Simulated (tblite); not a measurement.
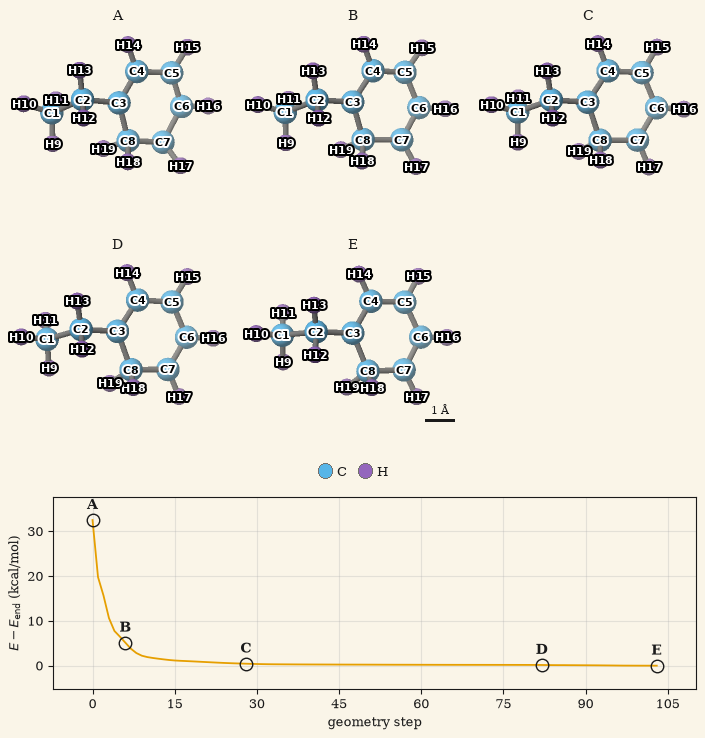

Frames of a relaxation of C₈H₁₁ (multiplicity 2), marked on the history of the run. A ball-and-stick model, seen at a tilt.

The calculation used tblite, GFN2-xTB geometry optimisation, gas phase. 

Q: Describe the path.

A: After 103 geometry steps the energy has fallen by 32.5 kcal/mol. The atom that moves furthest after the best rigid fit is H11 (0.67 Å). By element the largest moves are H 0.67 Å, C 0.31 Å. Near-neighbour distances that change, for instance: C6–C7 1.440 → 1.354 Å, C5–C6 1.325 → 1.404 Å, C3–C4 1.297 → 1.361 Å, C1–C2 1.476 → 1.533 Å. Bond angles that change, for instance: C8–C7–H17 108.3° → 116.7°, C4–C3–C8 129.2° → 120.9°, C6–C7–C8 114.4° → 122.3°. Groups turn about C2–C3 by about 20°. From step 0 to 6: C7 moves most (0.28 Å), energy −27.4 kcal/mol. From step 6 to 28: H17 moves most (0.30 Å), energy −4.69 kcal/mol. From step 28 to 82: H11 moves most (0.26 Å), energy −0.29 kcal/mol. From step 82 to 103: H atoms move most (0.30 Å), energy −0.15 kcal/mol.

```tsv
step	E − E(0), kcal/mol
0	0.00
1	-12.73
2	-16.85
3	-21.90
4	-24.77
5	-26.05
6	-27.39
7	-28.73
8	-29.70
9	-30.29
10	-30.60
15	-31.36
20	-31.67
25	-31.96
30	-32.15
34	-32.21
39	-32.25
44	-32.27
49	-32.28
54	-32.30
59	-32.31
64	-32.33
69	-32.33
74	-32.34
79	-32.35
83	-32.38
88	-32.41
93	-32.45
98	-32.51
103	-32.52
```

The GFN2-xTB geometry optimisation behind this (19 atoms in its input) needed 0.52 s of wall time on one thread of Arm Neoverse V2, with a peak memory of 0.18 GiB. The host was shared, so the time is rough.
